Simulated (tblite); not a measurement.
# Run report: C₃H₁₀FSi₃, geometry relaxation (part 1 of 2)

System: C₃H₁₀FSi₃, multiplicity 2, SMILES F[C]1[SiH2]C[SiH2]C[SiH2]1.
Method: GFN2-xTB geometry optimisation, gas phase (tblite 0.8.0).

It belongs to a series of runs on one base structure; here: H removed from sp3 C.

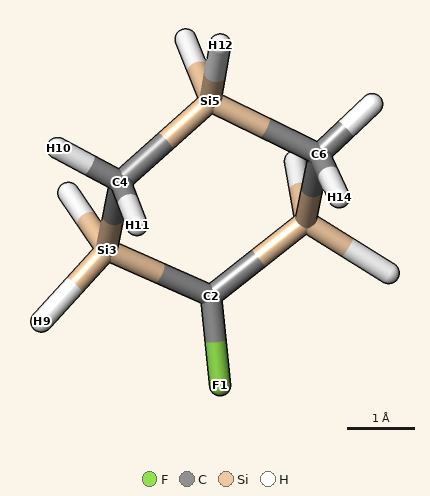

Fig. 1: The structure as given in the input (stick view, seen at a tilt; atoms are numbered from 1 in the order of the input). Bond lengths as drawn: C–F 1.37 Å, C–H 1.09 to 1.10 Å, C–Si 1.80 to 1.86 Å and H–Si 1.47 to 1.49 Å.

**Results in brief**

| quantity | value |
| --- | --- |
| outcome | converged |
| total energy | −580.9696 eV |
| hardware | 1 CPU thread, shared host |
| wall time | 0.56 s |
| peak memory | 0.18 GiB |

**Input**
```
{"job": {"kind": "relax", "xc": "GFN2-xTB", "basis": "xTB"}, "charge": 0, "multiplicity": 2}
F      2.667200    -1.472200     0.687000
C      1.603500    -0.877300     0.071000
Si     0.105100    -1.807000    -0.299000
C     -1.421000    -0.988800     0.391300
Si    -1.402200     0.767600    -0.162700
C      0.059100     1.717400     0.456600
Si     1.575300     0.903900    -0.247000
H     -0.041900    -1.937500    -1.768600
H      0.196000    -3.181400     0.247300
H     -2.328500    -1.508000     0.058400
H     -1.416600    -1.047700     1.491700
H     -2.630500     1.425300     0.344300
H     -1.486900     0.847300    -1.640100
H      0.093400     1.701700     1.550900
H      0.008900     2.774500     0.149500
H      1.638100     1.147600    -1.693100
H      2.774000     1.546700     0.352700
```

The first line tells a small driver script what to run in tblite; the rest is the geometry in Å.

Command:
```bash
OMP_NUM_THREADS=1 python <driver script> task.json out
```

**What the program printed**
```
step      E/eV     max force
  0    -580.52955    2.685
  1    -580.74586    1.044
  2    -580.80502    0.650
  3    -580.84479    0.665
  4    -580.88007    0.401
  5    -580.89576    0.294
  6    -580.90279    0.163
  7    -580.90634    0.172
  8    -580.91036    0.160
  9    -580.91472    0.162
 10    -580.91776    0.109
 11    -580.91970    0.118
 12    -580.92176    0.131
 13    -580.92413    0.126
 14    -580.92611    0.095
 15    -580.92754    0.078
 16    -580.92875    0.079
 17    -580.92998    0.092
 18    -580.93108    0.080
 19    -580.93190    0.070
 20    -580.93268    0.078
 21    -580.93389    0.096
 22    -580.93598    0.149
 23    -580.93909    0.168
 24    -580.94255    0.134
 25    -580.94542    0.102
 26    -580.94709    0.067
 27    -580.94783    0.060
 28    -580.94842    0.051
 29    -580.94905    0.053
 30    -580.94991    0.080
 31    -580.95101    0.099
 32    -580.95206    0.080
 33    -580.95284    0.050
 34    -580.95346    0.063
 35    -580.95415    0.073
 36    -580.95504    0.088
 37    -580.95592    0.067
 38    -580.95652    0.050
 39    -580.95692    0.062
 40    -580.95738    0.065
 41    -580.95809    0.074
 42    -580.95908    0.065
 43    -580.96014    0.056
 44    -580.96092    0.059
 45    -580.96143    0.076
 46    -580.96180    0.055
 47    -580.96219    0.050
 48    -580.96260    0.037
 49    -580.96298    0.050
 50    -580.96328    0.053
 51    -580.96363    0.043
 52    -580.96385    0.028
 53    -580.96396    0.024
 54    -580.96403    0.030
 55    -580.96413    0.031
 56    -580.96428    0.044
 57    -580.96446    0.035
 58    -580.96465    0.035
 59    -580.96483    0.048
 60    -580.96507    0.058
 61    -580.96542    0.068
 62    -580.96584    0.051
 63    -580.96626    0.045
 64    -580.96661    0.050
 65    -580.96695    0.049
 66    -580.96732    0.140
 67    -580.96776    0.073
 68    -580.96830    0.029
 69    -580.96857    0.023
 70    -580.96866    0.024
 71    -580.96888    0.031
 72    -580.96906    0.033
 73    -580.96930    0.026
 74    -580.96946    0.021
 75    -580.96955    0.015
 76    -580.96958    0.009
```

**Trajectory as extended XYZ (Å, eV, eV/Å), 29 of the 77 frames kept, from step=0 to step=76**
```
17
Properties=species:S:1:pos:R:3:forces:R:3 step=0 energy=-580.52955
F     2.6672   -1.4722    0.6870   -0.3540   0.2220  -0.2590
C     1.6035   -0.8773    0.0710    1.2970  -0.5460   0.8200
Si    0.1051   -1.8070   -0.2990   -0.8320  -2.4680  -0.6510
C    -1.4210   -0.9888    0.3913   -0.5090  -0.6960   0.8350
Si   -1.4022    0.7676   -0.1627   -1.7150   1.1110  -0.7230
C     0.0591    1.7174    0.4566    0.0540   0.8140   0.5670
Si    1.5753    0.9039   -0.2470    1.8040   1.7810  -0.2800
H    -0.0419   -1.9375   -1.7686    0.0090   0.0970   0.1180
H     0.1960   -3.1814    0.2473    0.0570   0.1670  -0.0480
H    -2.3285   -1.5080    0.0584    0.3240   0.1580   0.0690
H    -1.4166   -1.0477    1.4917   -0.0380   0.0090  -0.3690
H    -2.6305    1.4253    0.3443    0.0450  -0.0180  -0.0130
H    -1.4869    0.8473   -1.6401    0.0790  -0.0420   0.1760
H     0.0934    1.7017    1.5509   -0.0250   0.0780  -0.1900
H     0.0089    2.7745    0.1495    0.0340  -0.4770   0.1470
H     1.6381    1.1476   -1.6931   -0.0790  -0.0320  -0.1130
H     2.7740    1.5467    0.3527   -0.1510  -0.1600  -0.0870
17
Properties=species:S:1:pos:R:3:forces:R:3 step=3 energy=-580.84479
F     2.6742   -1.4748    0.6880   -0.1280   0.0770  -0.1000
C     1.6121   -0.8808    0.0855   -0.1610   0.0630   0.0250
Si    0.0862   -1.8874   -0.3184    0.1220   0.1030   0.0900
C    -1.4263   -0.9996    0.4036    0.1030   0.1120  -0.1620
Si   -1.4607    0.8026   -0.1809    0.0570  -0.0610   0.1330
C     0.0603    1.7274    0.4637    0.0090  -0.1630  -0.1360
Si    1.6388    0.9586   -0.2544   -0.0580  -0.1530  -0.0010
H    -0.0433   -1.9351   -1.7727   -0.0400  -0.0520  -0.1850
H     0.2012   -3.2006    0.2538    0.0820  -0.5780   0.1780
H    -2.3247   -1.5068    0.0616   -0.0330  -0.0180   0.0580
H    -1.4200   -1.0489    1.4903   -0.0200  -0.0060  -0.0150
H    -2.6482    1.4351    0.3499   -0.4570   0.2500   0.1370
H    -1.4846    0.8463   -1.6409   -0.0340   0.0240  -0.1380
H     0.0915    1.7075    1.5517   -0.0310   0.0400  -0.0390
H     0.0094    2.7680    0.1559   -0.0090   0.0490   0.0690
H     1.6353    1.1484   -1.7056    0.0280   0.0550  -0.1350
H     2.7919    1.5521    0.3590    0.5710   0.2600   0.2210
17
Properties=species:S:1:pos:R:3:forces:R:3 step=5 energy=-580.89576
F     2.6723   -1.4728    0.6837   -0.2230   0.1200  -0.1500
C     1.5992   -0.8754    0.0908   -0.0390   0.0380   0.0210
Si    0.0873   -1.9172   -0.3200    0.1090   0.1540   0.1590
C    -1.4211   -0.9963    0.3970    0.0040  -0.0150  -0.0500
Si   -1.4841    0.8144   -0.1795    0.1020  -0.0600   0.1240
C     0.0615    1.7201    0.4569    0.0270   0.0070  -0.0510
Si    1.6654    0.9729   -0.2559   -0.0860  -0.1660   0.1020
H    -0.0466   -1.9380   -1.7859   -0.0110  -0.1100   0.0260
H     0.2090   -3.2465    0.2676    0.0350  -0.1420  -0.0190
H    -2.3256   -1.5077    0.0668    0.0350   0.0210   0.0330
H    -1.4226   -1.0497    1.4891    0.0360   0.0270  -0.1590
H    -2.6859    1.4558    0.3608   -0.1220   0.0700  -0.0100
H    -1.4863    0.8477   -1.6497   -0.0850   0.0470   0.0370
H     0.0886    1.7125    1.5497   -0.0130  -0.0440  -0.1490
H     0.0090    2.7688    0.1633   -0.0010  -0.0450   0.0240
H     1.6364    1.1527   -1.7197    0.0900   0.0530   0.0770
H     2.8364    1.5709    0.3752    0.1410   0.0430  -0.0160
17
Properties=species:S:1:pos:R:3:forces:R:3 step=8 energy=-580.91036
F     2.6578   -1.4647    0.6717    0.0710  -0.0370   0.0030
C     1.5882   -0.8683    0.0930   -0.0730   0.0380   0.0120
Si    0.0934   -1.9188   -0.3093   -0.0820  -0.1280  -0.0410
C    -1.4184   -0.9967    0.3897   -0.0010   0.0050  -0.0200
Si   -1.4863    0.8154   -0.1707   -0.0820   0.0490  -0.0360
C     0.0641    1.7181    0.4498   -0.0150   0.0020  -0.0160
Si    1.6697    0.9695   -0.2475    0.0710   0.1430   0.0020
H    -0.0477   -1.9509   -1.7814    0.0130  -0.1030   0.1220
H     0.2145   -3.2658    0.2665    0.0280   0.0690  -0.0650
H    -2.3238   -1.5071    0.0695   -0.0150  -0.0210  -0.0360
H    -1.4192   -1.0473    1.4771    0.0370   0.0140   0.0280
H    -2.7022    1.4651    0.3605    0.0650  -0.0310  -0.0470
H    -1.4962    0.8532   -1.6445   -0.0820   0.0430   0.0870
H     0.0870    1.7086    1.5381    0.0070  -0.0450   0.0240
H     0.0092    2.7665    0.1657    0.0090   0.0240  -0.0400
H     1.6470    1.1591   -1.7125    0.0930   0.0390   0.0980
H     2.8559    1.5762    0.3744   -0.0440  -0.0610  -0.0730
17
Properties=species:S:1:pos:R:3:forces:R:3 step=11 energy=-580.91970
F     2.6514   -1.4609    0.6595    0.0490  -0.0220  -0.0120
C     1.5723   -0.8589    0.0980    0.0260  -0.0270   0.0530
Si    0.0898   -1.9296   -0.3031   -0.0210   0.0390  -0.0090
C    -1.4178   -0.9965    0.3822   -0.0450   0.0100   0.0430
Si   -1.4940    0.8197   -0.1665    0.0180  -0.0160  -0.0280
C     0.0638    1.7179    0.4427   -0.0360   0.0310   0.0430
Si    1.6767    0.9793   -0.2393   -0.0490  -0.0120  -0.0140
H    -0.0472   -1.9770   -1.7645   -0.0040  -0.0930  -0.0710
H     0.2231   -3.2745    0.2580    0.0270  -0.0170   0.0240
H    -2.3241   -1.5089    0.0671   -0.0210  -0.0080  -0.0250
H    -1.4112   -1.0432    1.4695    0.0010   0.0000   0.0550
H    -2.7080    1.4693    0.3548    0.0090  -0.0030   0.0240
H    -1.5165    0.8642   -1.6313   -0.0680   0.0400  -0.0780
H     0.0866    1.6993    1.5306    0.0000   0.0010   0.0540
H     0.0103    2.7674    0.1624   -0.0070   0.0280  -0.0200
H     1.6695    1.1708   -1.6953    0.0780   0.0560  -0.0680
H     2.8684    1.5735    0.3653    0.0430  -0.0050   0.0300
17
Properties=species:S:1:pos:R:3:forces:R:3 step=14 energy=-580.92611
F     2.6566   -1.4629    0.6490   -0.0450   0.0220  -0.0590
C     1.5652   -0.8564    0.1103    0.0280   0.0010   0.0040
Si    0.0834   -1.9333   -0.3015    0.0750   0.0540   0.0240
C    -1.4243   -0.9954    0.3841    0.0270  -0.0260  -0.0040
Si   -1.4983    0.8214   -0.1698    0.0330  -0.0110  -0.0030
C     0.0584    1.7229    0.4448    0.0450  -0.0130  -0.0100
Si    1.6763    0.9861   -0.2363    0.0020  -0.0920   0.0030
H    -0.0473   -2.0121   -1.7636   -0.0080  -0.0470  -0.0450
H     0.2337   -3.2804    0.2557    0.0020   0.0190   0.0410
H    -2.3279   -1.5112    0.0619    0.0050   0.0310   0.0580
H    -1.4066   -1.0406    1.4737   -0.0620  -0.0060  -0.0410
H    -2.7092    1.4709    0.3550   -0.0190   0.0080   0.0470
H    -1.5429    0.8790   -1.6348   -0.0320   0.0170  -0.0550
H     0.0858    1.6940    1.5348   -0.0280   0.0610  -0.0380
H     0.0096    2.7725    0.1574   -0.0270  -0.0270   0.0610
H     1.6992    1.1888   -1.6938    0.0350   0.0300  -0.0160
H     2.8812    1.5689    0.3632   -0.0320  -0.0210   0.0340
17
Properties=species:S:1:pos:R:3:forces:R:3 step=16 energy=-580.92875
F     2.6572   -1.4630    0.6410    0.0260  -0.0170  -0.0250
C     1.5637   -0.8553    0.1155   -0.0140   0.0120  -0.0360
Si    0.0853   -1.9314   -0.3000    0.0100  -0.0510  -0.0400
C    -1.4251   -0.9961    0.3845    0.0450   0.0070  -0.0400
Si   -1.4978    0.8212   -0.1719   -0.0260   0.0200  -0.0210
C     0.0588    1.7238    0.4450    0.0250  -0.0410  -0.0390
Si    1.6759    0.9834   -0.2354    0.0500   0.0270  -0.0280
H    -0.0478   -2.0304   -1.7659    0.0040  -0.0140   0.0400
H     0.2383   -3.2808    0.2577   -0.0020   0.0580   0.0380
H    -2.3295   -1.5103    0.0634    0.0030   0.0170   0.0430
H    -1.4089   -1.0399    1.4736   -0.0520  -0.0040  -0.0240
H    -2.7101    1.4716    0.3584    0.0250  -0.0160   0.0310
H    -1.5565    0.8866   -1.6400   -0.0100   0.0040   0.0180
H     0.0836    1.6959    1.5346   -0.0220   0.0470  -0.0270
H     0.0074    2.7732    0.1592   -0.0140  -0.0170   0.0430
H     1.7145    1.1986   -1.6941    0.0130   0.0040   0.0360
H     2.8838    1.5651    0.3647   -0.0620  -0.0360   0.0320
17
Properties=species:S:1:pos:R:3:forces:R:3 step=19 energy=-580.93190
F     2.6604   -1.4646    0.6273    0.0230  -0.0120  -0.0260
C     1.5615   -0.8535    0.1166    0.0110  -0.0160  -0.0570
Si    0.0879   -1.9340   -0.3021   -0.0410  -0.0130   0.0000
C    -1.4218   -0.9958    0.3803   -0.0210   0.0240  -0.0150
Si   -1.4996    0.8228   -0.1762   -0.0100   0.0000   0.0040
C     0.0610    1.7207    0.4406   -0.0400   0.0100  -0.0110
Si    1.6798    0.9831   -0.2372   -0.0180   0.0380   0.0050
H    -0.0479   -2.0540   -1.7647    0.0060   0.0040   0.0140
H     0.2439   -3.2754    0.2662    0.0050   0.0030   0.0610
H    -2.3307   -1.5073    0.0695    0.0010  -0.0070  -0.0360
H    -1.4171   -1.0392    1.4697    0.0260   0.0180  -0.0130
H    -2.7081    1.4706    0.3668    0.0290  -0.0160   0.0260
H    -1.5738    0.8961   -1.6440    0.0040  -0.0030   0.0330
H     0.0785    1.7029    1.5305    0.0040  -0.0340  -0.0100
H     0.0036    2.7719    0.1655    0.0110   0.0090  -0.0410
H     1.7342    1.2108   -1.6912   -0.0010  -0.0030  -0.0040
H     2.8811    1.5569    0.3724    0.0110   0.0000   0.0690
17
Properties=species:S:1:pos:R:3:forces:R:3 step=22 energy=-580.93598
F     2.6689   -1.4691    0.6010   -0.0860   0.0470  -0.0770
C     1.5612   -0.8544    0.1033    0.0430   0.0000  -0.0490
Si    0.0832   -1.9409   -0.3036    0.0720   0.0830   0.1000
C    -1.4224   -0.9910    0.3711   -0.0400  -0.0620   0.0310
Si   -1.5047    0.8252   -0.1808    0.0390  -0.0180   0.0360
C     0.0557    1.7197    0.4322    0.0380   0.0600   0.0230
Si    1.6820    0.9907   -0.2372   -0.0150  -0.1130   0.0620
H    -0.0467   -2.0854   -1.7597   -0.0140  -0.0030  -0.0610
H     0.2524   -3.2667    0.2932   -0.0120  -0.0290   0.0620
H    -2.3323   -1.5047    0.0681   -0.0160  -0.0070  -0.0760
H    -1.4214   -1.0334    1.4608    0.0580   0.0270  -0.0070
H    -2.6995    1.4657    0.3852   -0.0650   0.0320   0.0520
H    -1.5965    0.9082   -1.6417    0.0040  -0.0010  -0.0580
H     0.0723    1.7036    1.5223    0.0040  -0.0590  -0.0040
H     0.0008    2.7725    0.1634   -0.0030   0.0190  -0.0710
H     1.7611    1.2268   -1.6873   -0.0070   0.0100  -0.0200
H     2.8788    1.5452    0.3998   -0.0020   0.0150   0.0560
17
Properties=species:S:1:pos:R:3:forces:R:3 step=24 energy=-580.94255
F     2.6787   -1.4743    0.5462   -0.0740   0.0420  -0.0760
C     1.5636   -0.8557    0.0708    0.0070   0.0350  -0.0210
Si    0.0797   -1.9481   -0.2989    0.1190   0.0260   0.0550
C    -1.4264   -0.9868    0.3552   -0.0020  -0.1060   0.0410
Si   -1.5114    0.8284   -0.1859    0.0100   0.0140   0.0150
C     0.0490    1.7221    0.4172    0.1250   0.0400   0.0250
Si    1.6852    0.9968   -0.2324    0.0670  -0.1090   0.0290
H    -0.0453   -2.1407   -1.7530   -0.0250  -0.0030   0.0010
H     0.2661   -3.2514    0.3502   -0.0400   0.0230   0.0140
H    -2.3367   -1.5012    0.0574   -0.0290  -0.0170  -0.0850
H    -1.4235   -1.0201    1.4440    0.0450   0.0010   0.0460
H    -2.6879    1.4587    0.4244   -0.1060   0.0520   0.0420
H    -1.6360    0.9293   -1.6405    0.0050   0.0000  -0.1000
H     0.0616    1.6988    1.5065    0.0080  -0.0270   0.0290
H    -0.0040    2.7757    0.1518   -0.0070   0.0180  -0.0650
H     1.8077    1.2555   -1.6800   -0.0170   0.0130   0.0590
H     2.8723    1.5248    0.4571   -0.0850  -0.0010  -0.0100
17
Properties=species:S:1:pos:R:3:forces:R:3 step=27 energy=-580.94783
F     2.6814   -1.4754    0.5044    0.0490  -0.0190  -0.0280
C     1.5648   -0.8542    0.0456   -0.0120  -0.0030   0.0150
Si    0.0841   -1.9515   -0.2928   -0.0300  -0.0260  -0.0300
C    -1.4285   -0.9902    0.3467    0.0150   0.0200   0.0060
Si   -1.5151    0.8316   -0.1876   -0.0190   0.0130  -0.0090
C     0.0528    1.7254    0.4083   -0.0030  -0.0260   0.0010
Si    1.6914    0.9951   -0.2276    0.0040   0.0400  -0.0160
H    -0.0464   -2.1744   -1.7450   -0.0180  -0.0050   0.0440
H     0.2707   -3.2381    0.3890   -0.0270   0.0170   0.0000
H    -2.3406   -1.5008    0.0427    0.0310  -0.0120  -0.0190
H    -1.4208   -1.0121    1.4363   -0.0120  -0.0490   0.0240
H    -2.6869    1.4573    0.4522   -0.0140   0.0070  -0.0230
H    -1.6592    0.9418   -1.6444    0.0100  -0.0030  -0.0040
H     0.0564    1.6934    1.4979    0.0290   0.0370   0.0130
H    -0.0061    2.7785    0.1379    0.0280  -0.0230  -0.0120
H     1.8346    1.2739   -1.6682   -0.0060   0.0190   0.0360
H     2.8602    1.5118    0.4945   -0.0240   0.0140   0.0000
17
Properties=species:S:1:pos:R:3:forces:R:3 step=30 energy=-580.94991
F     2.6906   -1.4788    0.4720   -0.0110   0.0090  -0.0500
C     1.5640   -0.8539    0.0364    0.0340  -0.0210   0.0120
Si    0.0826   -1.9560   -0.2922    0.0040   0.0530   0.0600
C    -1.4278   -0.9889    0.3434   -0.0110   0.0220   0.0050
Si   -1.5204    0.8352   -0.1905    0.0050  -0.0180   0.0270
C     0.0535    1.7235    0.4038   -0.0500   0.0050   0.0090
Si    1.6947    0.9984   -0.2260   -0.0440  -0.0460   0.0440
H    -0.0506   -2.2019   -1.7351   -0.0230  -0.0130  -0.0400
H     0.2703   -3.2279    0.4117   -0.0200  -0.0290   0.0120
H    -2.3373   -1.5019    0.0325    0.0360   0.0060   0.0080
H    -1.4228   -1.0160    1.4346   -0.0220  -0.0300  -0.0390
H    -2.6881    1.4574    0.4644    0.0100  -0.0020  -0.0460
H    -1.6757    0.9512   -1.6482    0.0180  -0.0090   0.0430
H     0.0577    1.6980    1.4945    0.0170   0.0260  -0.0190
H    -0.0031    2.7758    0.1290    0.0210  -0.0180  -0.0070
H     1.8550    1.2920   -1.6568    0.0020   0.0290  -0.0450
H     2.8505    1.5057    0.5166    0.0330   0.0370   0.0250
17
Properties=species:S:1:pos:R:3:forces:R:3 step=33 energy=-580.95284
F     2.7048   -1.4836    0.4183    0.0210  -0.0200  -0.0360
C     1.5668   -0.8559    0.0225    0.0210   0.0010  -0.0010
Si    0.0813   -1.9568   -0.2845    0.0360   0.0030   0.0120
C    -1.4266   -0.9843    0.3392   -0.0080  -0.0390   0.0010
Si   -1.5276    0.8383   -0.1893    0.0300  -0.0180   0.0360
C     0.0495    1.7200    0.3983    0.0250   0.0340   0.0120
Si    1.6949    0.9984   -0.2183    0.0140  -0.0170   0.0080
H    -0.0614   -2.2356   -1.7219   -0.0090  -0.0050  -0.0180
H     0.2622   -3.2161    0.4453   -0.0110  -0.0260   0.0030
H    -2.3261   -1.5041    0.0163   -0.0380   0.0040   0.0010
H    -1.4290   -1.0287    1.4286   -0.0380   0.0240  -0.0010
H    -2.6905    1.4582    0.4720   -0.0150   0.0090  -0.0320
H    -1.6899    0.9596   -1.6454    0.0190  -0.0130   0.0340
H     0.0639    1.7097    1.4882   -0.0360   0.0090   0.0130
H     0.0063    2.7687    0.1126   -0.0240   0.0320  -0.0140
H     1.8771    1.3192   -1.6427    0.0030   0.0080  -0.0150
H     2.8372    1.5050    0.5507    0.0080   0.0140  -0.0030
17
Properties=species:S:1:pos:R:3:forces:R:3 step=35 energy=-580.95415
F     2.7092   -1.4858    0.4095    0.0580  -0.0380  -0.0220
C     1.5700   -0.8571    0.0238    0.0040   0.0010  -0.0030
Si    0.0840   -1.9555   -0.2811   -0.0180  -0.0540  -0.0430
C    -1.4263   -0.9860    0.3413   -0.0040  -0.0280  -0.0030
Si   -1.5266    0.8371   -0.1838    0.0270  -0.0020   0.0130
C     0.0503    1.7210    0.4008    0.0340   0.0170   0.0030
Si    1.6952    0.9960   -0.2155    0.0250   0.0630  -0.0280
H    -0.0664   -2.2319   -1.7220    0.0100   0.0040   0.0380
H     0.2546   -3.2199    0.4456    0.0010   0.0030  -0.0110
H    -2.3237   -1.5054    0.0131   -0.0450  -0.0010  -0.0050
H    -1.4338   -1.0345    1.4296   -0.0340   0.0250   0.0270
H    -2.6960    1.4612    0.4627   -0.0010   0.0000  -0.0190
H    -1.6813    0.9550   -1.6407    0.0170  -0.0130   0.0210
H     0.0659    1.7157    1.4904   -0.0370   0.0160   0.0200
H     0.0092    2.7680    0.1080   -0.0300   0.0260  -0.0030
H     1.8717    1.3215   -1.6429    0.0050  -0.0110   0.0340
H     2.8369    1.5126    0.5512   -0.0110  -0.0090  -0.0190
```

Hardware used: one thread of Arm Neoverse V2. The machine was shared with other jobs.
